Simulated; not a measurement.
# V_N in AlN: formation energy and charge states

An N vacancy (V_N) in AlN (F4̄3m), in a supercell of 54 atoms. The energies are r²SCAN results of an electronic-structure code. Zero on the horizontal axis is the valence edge.

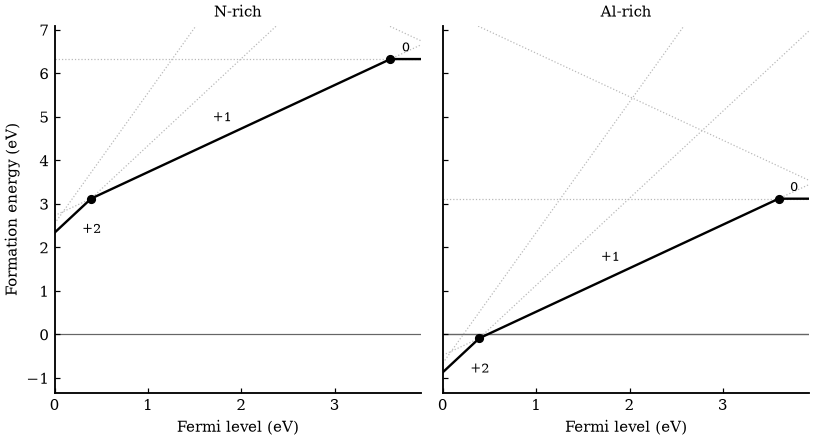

From the valence edge to the conduction edge the lowest charge state goes +2 → +1 → 0. The transition levels are ε(+2/+1) = 0.39 eV and ε(+1/0) = 3.60 eV, counted from the valence edge. Going from N-rich to Al-rich conditions lowers all formation energies by 3.21 eV and leaves the transition levels where they are. Dotted lines continue the other charge states. Under Al-rich conditions the energy falls below zero for some positions of the Fermi level, where the crystal would take up the defect by itself. Each limit is set by that element alone; where another compound of these elements is stable, the true range is narrower. Charge states from +3 to −1 were run. Charged states carry corrections for the periodic images and the potential's zero, of up to 1.87 eV. The gap is 3.93 eV in r²SCAN, as a rule still less than the measured one. Whether AlN takes this structure at room conditions isn't tested here.

Unless a measurement is named, the values are calculated.

Measured cost of this study's runs, whether or not they are used above, all on 4 threads of Arm Neoverse V1, shared host:

| run | level | formula | atoms | charge | k-mesh | cutoff | runs | wall time |
| --- | --- | --- | --- | --- | --- | --- | --- | --- |
| relaxation of atoms | r2SCAN | Al27N26 | 53 | -1 | 1×1×1 | 500 eV | 1 | 73 s |
| relaxation of atoms | r2SCAN, spin-polarised | Al27N26 | 53 | 0 | 1×1×1 | 500 eV | 1 | 2.5 min |
| relaxation of atoms | r2SCAN | Al27N26 | 53 | +1 | 1×1×1 | 500 eV | 1 | 50 s |
| relaxation of atoms | r2SCAN, spin-polarised | Al27N26 | 53 | +2 | 1×1×1 | 500 eV | 1 | 3.1 min |
| relaxation of atoms | r2SCAN | Al27N26 | 53 | +3 | 1×1×1 | 500 eV | 1 | 76 s |
| relaxation of atoms and bands | r2SCAN | AlN | 2 | 0 | 3×3×3 | 500 eV | 1 | 2.4 s |
| SCF, from a saved state | r2SCAN | Al27N26 | 53 | -1 | 2×2×2 | 500 eV | 1 | 47 s |
| SCF, from a saved state | r2SCAN, spin-polarised | Al27N26 | 53 | 0 | 2×2×2 | 500 eV | 4 | 1.8 to 14 min each |
| SCF and fields at the nuclei, from a saved state | r2SCAN, spin-polarised | Al27N26 | 53 | 0 | 2×2×2 | 500 eV | 1 | 2.1 min |
| SCF, from a saved state | r2SCAN | Al27N26 | 53 | +1 | 2×2×2 | 500 eV | 1 | 50 s |
| SCF and fields at the nuclei, from a saved state | r2SCAN, spin-polarised | Al27N26 | 53 | +2 | 2×2×2 | 500 eV | 1 | 1.9 min |
| SCF, from a saved state | r2SCAN | Al27N26 | 53 | +3 | 2×2×2 | 500 eV | 1 | 45 s |
| SCF and bands | r2SCAN | AlN | 2 | 0 | 6×6×6 | 500 eV | 1 | 1.8 s |
| place-levels (post-processing) | r2SCAN | Al27N26 | 53 | 0 | – | – | 1 | 0.61 s |

Each time is that of one step. Some steps read the files of earlier runs, which need not all be listed here.
